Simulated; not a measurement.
The calculation's input:

```
crystal:
  periodic: [false, false, false]
  atoms:
    - {symbol: O, position_ang: [-0.077180, 1.389742, 1.602578]}
    - {symbol: Si, position_ang: [0.521662, 0.703143, 0.233227]}
    - {symbol: N, position_ang: [0.296317, -1.011373, -0.015297]}
    - {symbol: Al, position_ang: [-0.577283, -0.415617, -1.449027]}
    - {symbol: Cl, position_ang: [-1.635171, -1.370389, -2.977627]}
    - {symbol: H, position_ang: [-1.000475, 1.224000, 1.801820]}
    - {symbol: H, position_ang: [1.913175, 1.218717, 0.231841]}
    - {symbol: H, position_ang: [0.651155, -1.795222, 0.516785]}
basis:
  gaussian: {orbitals: def2-TZVPP}
hamiltonian: {xc: pbe0, dispersion: d4}
output: {orbitals: {seedname: orbitals}}
```

Run with:

```sh
dft run in.yaml --threads 2 --pin off --events-out ev --progress --plain --max-ram 4352MiB
```

Geometry: PBE0-D4/def2-TZVP.

Level of theory: RKS PBE0-D4/def2-TZVPP.

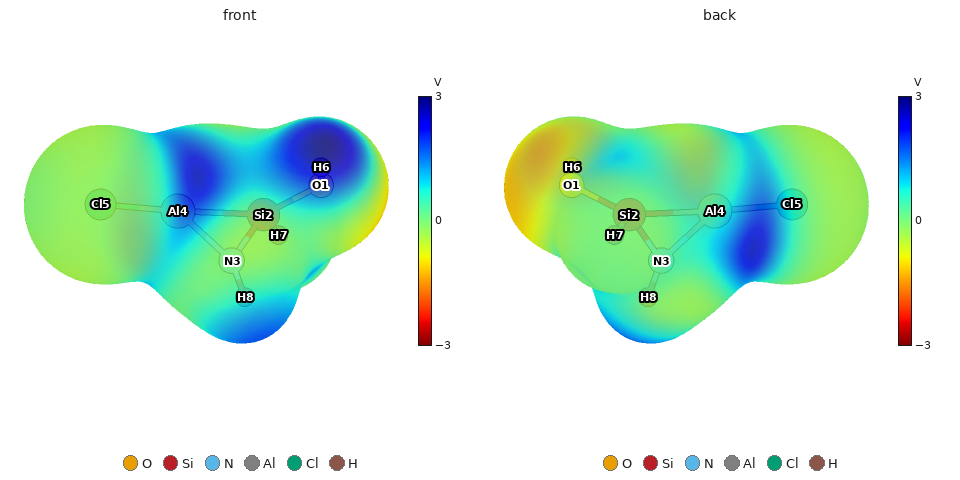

AlClH$_{3}$NOSi. The molecular electrostatic potential painted on the density surface at 0.002 e/bohr³, seen from the front and from behind; the colour scale runs from red (negative) to blue (positive).

Question: Describe the electrostatic potential map.

Answer: The most negative region (about −1.3 V) lies over O1, the most positive (about +2.7 V) over H6. O1 is a likely acceptor of a hydrogen bond.

Timing: the PBE0-D4/def2-TZVPP single point behind this (8 atoms in its input) took 3.7 s (wall time) on 2 threads of AMD EPYC 9R14. The host was shared with other jobs. The program was a development build.
